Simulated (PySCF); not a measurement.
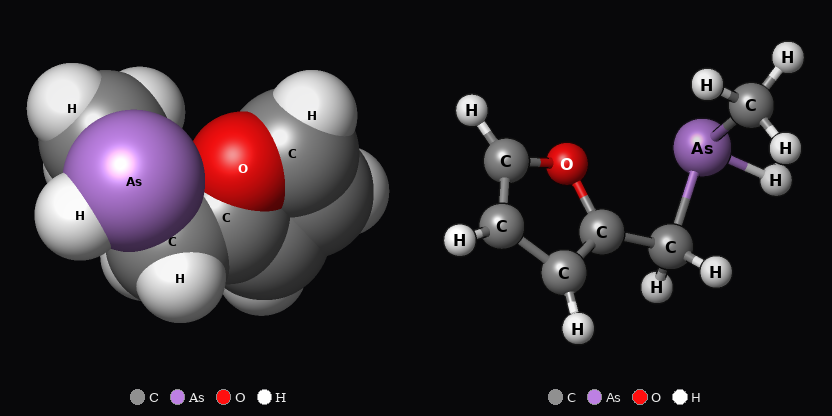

Two views of one molecule.

The geometry was computed by an optimisation with GFN2-xTB. No frequency run is at hand to confirm it as a minimum.

What is the molecular formula?

Answer. C6H9AsO, 17 atoms: 6 carbon, 9 hydrogen, 1 arsenic and 1 oxygen.

Describe its rings.

Answer. Independent rings (smallest set): 1 of 5 members, 1 of them aromatic.

How many bonds of each kind are drawn?

Answer. 8 C–H, 4 C–C, 2 C–As, 2 C–O, 1 As–H.

More results for the same structure follow; atom numbers are the same in all pictures, views and colours differ.

### Shape

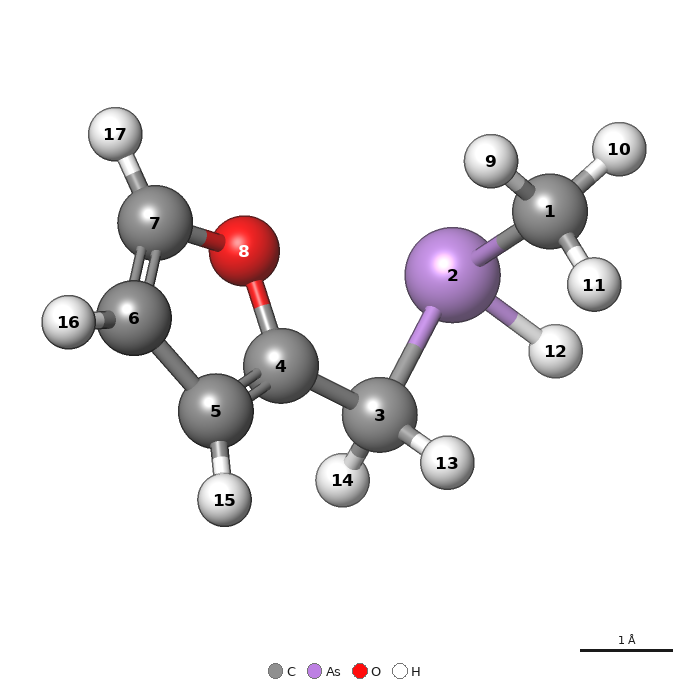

No frequency run is at hand to confirm it as a minimum.

How are the neighbours of atom 4 arranged?

Answer. C4 has 3 neighbours (C3 at 1.48, C5 at 1.36, O8 at 1.35 Å); the arrangement is trigonal planar.

Describe the coordination of atom 1.

Answer. C1 has 4 neighbours (As2 at 1.97, H9 at 1.09, H10 at 1.09, H11 at 1.09 Å); the arrangement is tetrahedral.

How are the neighbours of atom 3 arranged?

Answer. C3 has 4 neighbours (As2 at 1.99, C4 at 1.48, H13 at 1.09, H14 at 1.10 Å); the arrangement is tetrahedral.

Describe the coordination of atom 6.

Answer. C6 has 3 neighbours (C5 at 1.42, C7 at 1.36, H16 at 1.07 Å); the arrangement is trigonal planar.

What is the dihedral angle As2–C3–C4–C5?

Answer. 166° in size, that is anti.

### Electronic properties

No frequency run is at hand to confirm it as a minimum. Properties computed with PBE0/pcSseg-1, gas phase (PySCF 2.14.0).

What does the calculation give?

- dipole moment: 1.33 D
- HOMO energy (Kohn–Sham orbital): −6.41 eV
- LUMO energy (Kohn–Sham orbital): 0.34 eV
- HOMO–LUMO gap: 6.75 eV

### Ring current

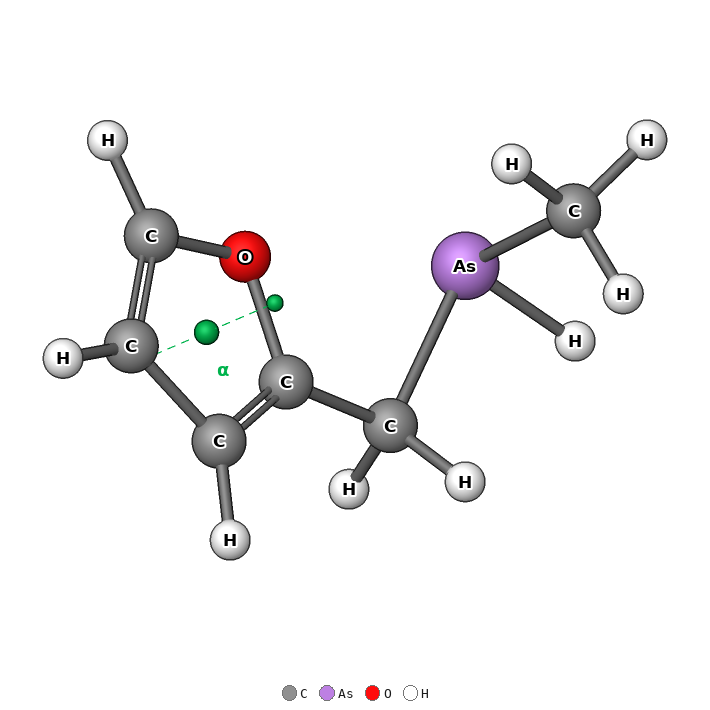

The small points mark where nucleus-independent chemical shifts (NICS) were computed: at the centre of each lettered ring and 1 Å above and below it. No frequency run is at hand to confirm it as a minimum. Method: GIAO PBE0/pcSseg-1 NMR shielding, non-relativistic, gas phase (PySCF 2.14.0).

Give NICS(0), NICS(1) and the out-of-plane component NICS(1)zz for each ring (means of the two sides).

```json
{"ring": "α", "members": "C4O", "NICS(0)": "−11.8", "NICS(1)": "−10.1", "NICS(1)zz": "−25.5"}
```

Values in ppm.

What do the values say about the ring currents?

Answer. Ring α: diatropic, as in an aromatic ring. NICS is one index among several.

### NMR shielding

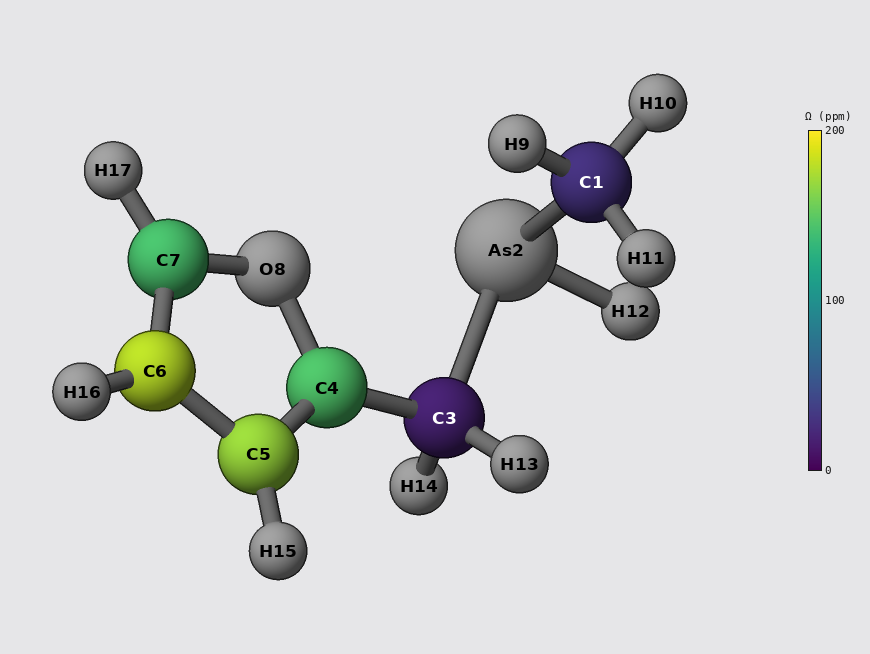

The C atoms are coloured by the span of their shielding tensor. No frequency run is at hand to confirm it as a minimum. Level of theory: GIAO PBE0/pcSseg-1 NMR shielding, non-relativistic, gas phase (PySCF 2.14.0). Principal shieldings σ11 ≤ σ22 ≤ σ33, span Ω = σ33 − σ11, skew κ = 3(σiso − σ22)/Ω.

Give the shielding tensors of the C atoms.

```tsv
atom	σ11	σ22	σ33	σiso	Ω	κ
C1	163.3	182.0	192.5	179.3	29.2	−0.28
C3	151.2	160.3	170.6	160.7	19.4	0.06
C4	−48.3	40.0	96.6	29.4	144.9	−0.22
C5	−10.9	73.4	158.9	73.8	169.8	0.01
C6	−21.1	66.2	158.2	67.8	179.3	0.03
C7	−33.3	51.5	109.3	42.5	142.6	−0.19
```

Shieldings and span in ppm.

### Quadrupole coupling

No frequency run is at hand to confirm it as a minimum. Electric field gradients from the ground-state density, PBE0/pcSseg-1 (PySCF 2.14.0), non-relativistic apart from any core potentials.

Give the largest field-gradient component, the quadrupole coupling constant and the asymmetry for 75As at As2 (Q = 314 mb), 17O at O8 (Q = −25.6 mb).

| atom | V_zz (a.u.) | e²qQ/h (MHz) | η |
| --- | --- | --- | --- |
| As2 | −2.833 | −209.0 | 0.18 |
| O8 | 1.395 | −8.39 | 0.05 |

The geometry is semi-empirical. Around As such bond lengths and angles can be off by a tenth of an ångström or more and by several degrees, and values that hang on the shape move with them.

Timing: the PBE0/pcSseg-1 NMR shielding run behind this (17 atoms in its input) took 27 s of wall time on one thread (processor not recorded).
